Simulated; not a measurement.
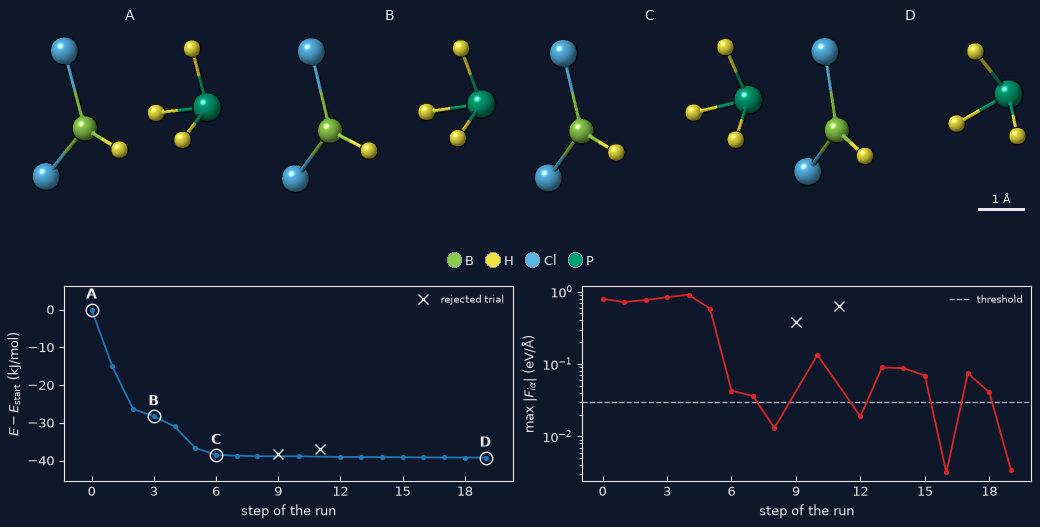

Frames of a relaxation of BPH4Cl2, marked on the history of the run. A ball-and-stick model, seen at a tilt.

The run prepares an end point of a later path (reaction) calculation, from a guessed geometry.

Computed with RHF/def2-SVP.

Input
```yaml
crystal:
  periodic: [false, false, false]
  atoms:
    - { symbol: B, position_ang: [-0.001488, 0.18597, -0.009674] }
    - { symbol: H, position_ang: [0.030297, 0.43694, 1.149596] }
    - { symbol: Cl, position_ang: [1.496181, 0.095547, -0.925954] }
    - { symbol: Cl, position_ang: [-1.547968, 0.13421, -0.846995] }
    - { symbol: P, position_ang: [0.125037, -2.727279, 1.140977] }
    - { symbol: H, position_ang: [-0.512827, -2.649315, -0.111456] }
    - { symbol: H, position_ang: [1.425089, -2.508889, 0.646624] }
    - { symbol: H, position_ang: [-0.117323, -1.389584, 1.529181] }
basis:
  gaussian: { orbitals: def2-SVP }
hamiltonian:
  xc: hf
relax:
  f_tol: 0.03
  max_steps: 50
```

Launched with:
```bash
dft run input.yaml --threads 1 --pin off --max-ram 2048MiB --backend cpu --events-out ev --progress --plain --runs-dir out
```

Describe the path.

Answer. After 17 accepted moves (19 points after the start) the energy has fallen by 39.2 kJ/mol. Largest force component: 0.79 eV/Å at the start, 0.0035 eV/Å at the end. The line search rejected the trial steps at points 9, 11 of the run. The forces were under the threshold at step 8, but the run went on from there. The largest move after the best rigid fit is that of H8, 1.29 Å. By element the largest moves are H 1.29 Å, P 0.70 Å, B 0.70 Å, Cl 0.54 Å. Some distances before and after: B1–Cl3 1.758 → 1.749 Å, P5–H6 1.408 → 1.413 Å. Cost: 36 s on 1 thread of AMD EPYC 7R43 64-Core Processor (Zen 3), on a shared host, peak memory 0.18 GiB. From step 0 to 3: B and H atoms move most (0.40 Å), energy −28.3 kJ/mol. From step 3 to 6: H8 moves most (0.42 Å), energy −10.3 kJ/mol. From step 6 to 19: H8 moves most (0.50 Å), energy −0.69 kJ/mol.

Limits of the set-up: Hartree-Fock leaves out electron correlation.
